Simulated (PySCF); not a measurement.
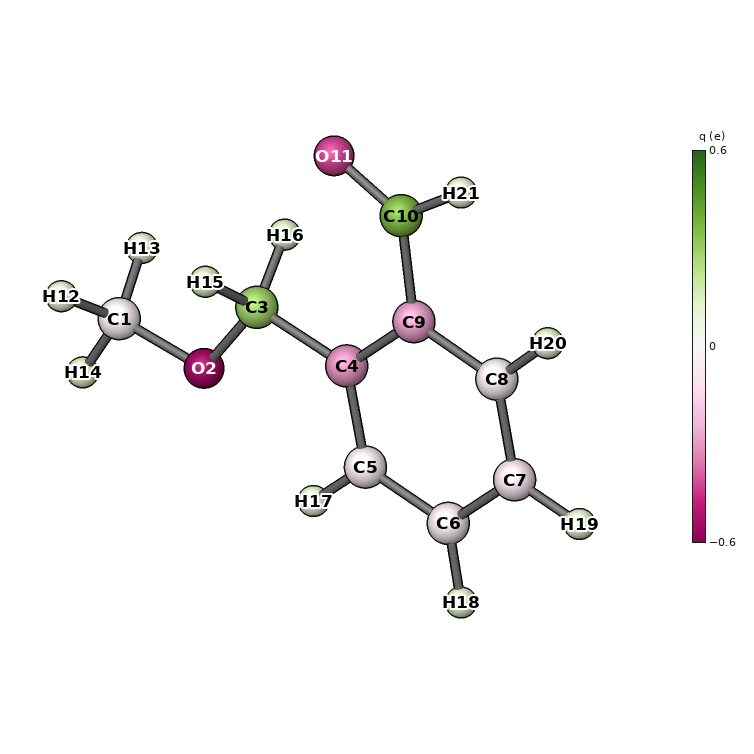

Atoms are coloured by their Mulliken charges. The computed structure is the end point of a PBE0-D3(BJ)/def2-SVP optimisation. No frequency run is at hand to confirm it as a minimum. Level of theory: PBE0/pcSseg-1 in acetonitrile (IEF-PCM) (PySCF 2.14.0).

> Which atom carries the highest charge (most positive or least negative)?

C10 (0.35 e).

> And the lowest?

O2 (−0.55 e).

List the Mulliken charges.

| atom | value (e) |
| --- | --- |
| C1 | −0.03 |
| O2 | −0.55 |
| C3 | 0.29 |
| C4 | −0.30 |
| C5 | −0.04 |
| C6 | −0.05 |
| C7 | −0.08 |
| C8 | −0.03 |
| C9 | −0.28 |
| C10 | 0.35 |
| O11 | −0.42 |
| H12 | 0.10 |
| H13 | 0.10 |
| H14 | 0.13 |
| H15 | 0.13 |
| H16 | 0.13 |
| H17 | 0.09 |
| H18 | 0.12 |
| H19 | 0.12 |
| H20 | 0.11 |
| H21 | 0.10 |

Mulliken values depend strongly on the basis set and can even reverse the polarity of a bond.

Run time: the PBE0/pcSseg-1 NMR shielding run behind this (21 atoms in its input) needed 80 s on one thread (processor not recorded).
